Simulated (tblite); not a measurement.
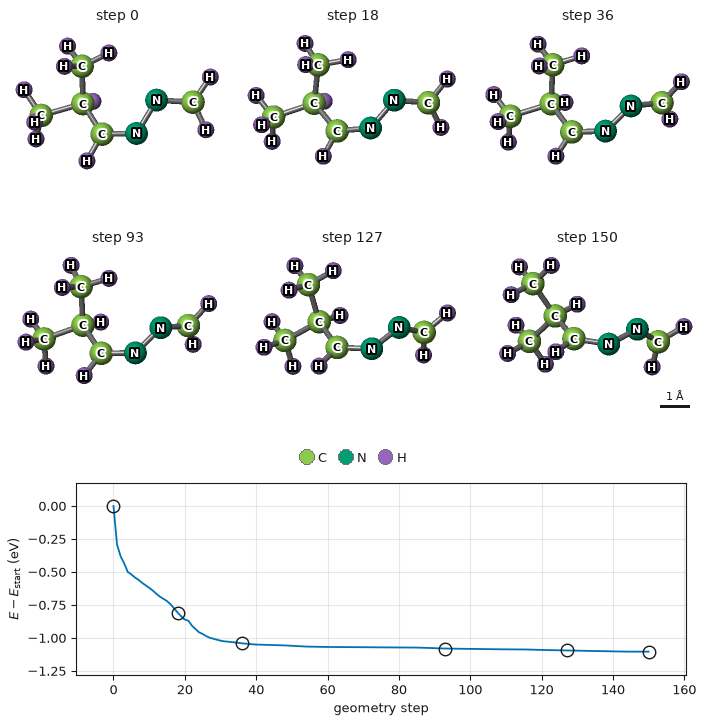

Frames of a relaxation of C5H10N2, marked on the history of the run. Style: ball-and-stick. Shown face on.

Level of theory: tblite, GFN2-xTB geometry optimisation, gas phase. 

Question: What happens along the run?

Answer: The atom that moves furthest after the best rigid fit is an H atom (1.70 Å). Largest moves by element: H 1.70 Å, C 0.99 Å, N 0.62 Å. Near-neighbour distances that change, for instance: N–N 1.400 → 1.278 Å, C–C 1.453 → 1.504 Å, C–H 1.135 → 1.088 Å, C–C 1.485 → 1.529 Å. Bond angles that change, for instance: N–N–C 115.8° → 131.8°, C–N–N 118.1° → 130.1°, C–C–H 102.0° → 110.3°. Groups turn about C–C by about 70°, N–N by about 50°. After 150 geometry steps the energy has fallen by 1.104 eV. Cost: 0.81 s on 1 thread of Arm Neoverse V1, with other jobs on the host. From step 0 to 18: an H atom moves most (0.57 Å), energy −0.808 eV. From step 18 to 36: an H atom moves most (0.58 Å), energy −0.232 eV. From step 36 to 93: H atoms move most (0.41 Å), energy −0.040 eV. From step 93 to 127: an H atom moves most (0.53 Å), energy −0.013 eV. From step 127 to 150: an H atom moves most (0.68 Å), energy −0.010 eV.

```
step  E − E(0), eV
   0        0.0000
   1       -0.2925
   2       -0.3811
   3       -0.4343
   4       -0.4991
   5       -0.5179
   6       -0.5410
   7       -0.5588
   8       -0.5815
   9       -0.6002
  10       -0.6192
  17       -0.7761
  25       -0.9695
  32       -1.0276
  39       -1.0477
  47       -1.0547
  54       -1.0648
  62       -1.0683
  69       -1.0697
  76       -1.0709
  84       -1.0721
  91       -1.0784
  98       -1.0818
 106       -1.0852
 113       -1.0863
 121       -1.0910
 128       -1.0936
 135       -1.0985
 143       -1.1029
 150       -1.1035
```
